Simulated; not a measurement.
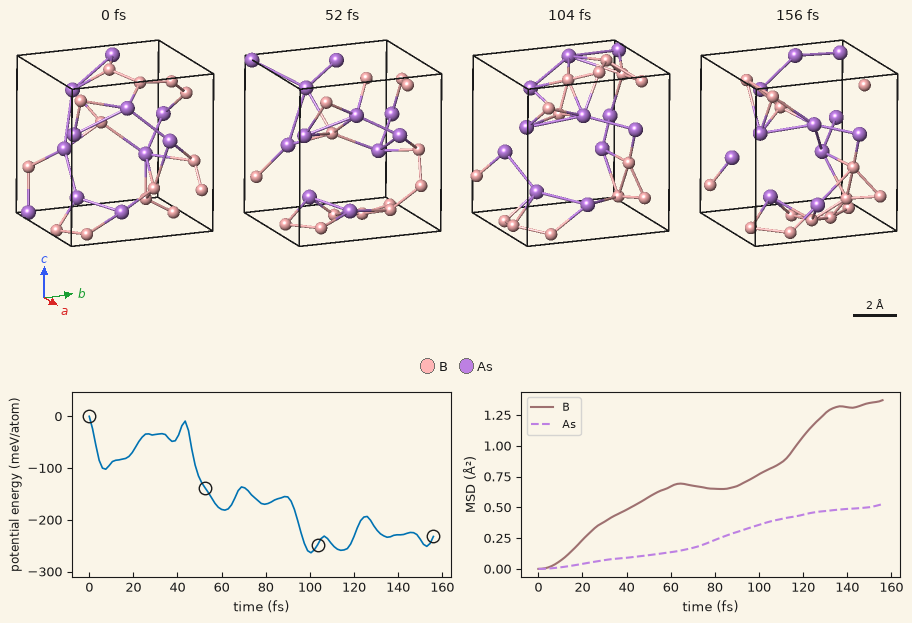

Molecular dynamics of an amorphous cell of composition B₁₄As₁₁ (25 atoms in the cell), 156 fs long. It starts from the last geometry of an earlier run, with fresh velocities. Frames and the history of the run. Style: ball-and-stick. Shown: the simulation cell, slightly off an axis. Atoms that leave the cell re-enter on the other side. Bonds to atoms that aren't drawn are left out.

These are results of DFT PBE, scalar-relativistic, plane waves, PAW, not measurements. Settings: plane-wave cutoff 420 eV; k-point mesh 1 × 1 × 1; Fermi-Dirac smearing 0.248 eV; volume 1.05 times that of the reference cell; set temperature 2880 K; time step 1.5 fs.

> What happens in this trajectory?

The mean temperature in the second half is 2905 K (standard deviation 479 K). The potential energy in the second half lies on average 219 meV per atom below the first frame. The mean pressure there is 4.8 GPa. Root-mean-square distances from the starting positions over the second half, with the common drift of all atoms taken out: B 1.01 Å, As 0.64 Å. That is already a fair part of the typical shortest distance between atoms in the first frame, about 1.8 Å and still growing, as in a liquid, though 156 fs is too short to measure diffusion. Bond changes: 11 B–B bonds form between 10.5 fs and 147 fs; 9 B–B bonds break between 19.5 fs and 136 fs; 10 As–B bonds break between 39 fs and 130 fs; 9 As–B bonds form between 76 fs and 148 fs; 2 As–As bonds break between 100 fs and 105 fs.

Limits of the set-up: the periodic images lie only 7.2 Å apart, so the values are limited by the cell's size.

Timing: the PBE dynamics run behind this (25 atoms in its input) took 5 min on 2 threads of Arm Neoverse V1, with a peak memory of 0.6 GiB. Launch command: `dft run input.yaml --threads 2 --pin off --max-ram 5120MiB --backend cpu --events-out ev --progress --plain --runs-dir out`. The host was shared with other jobs. The program was a development build.
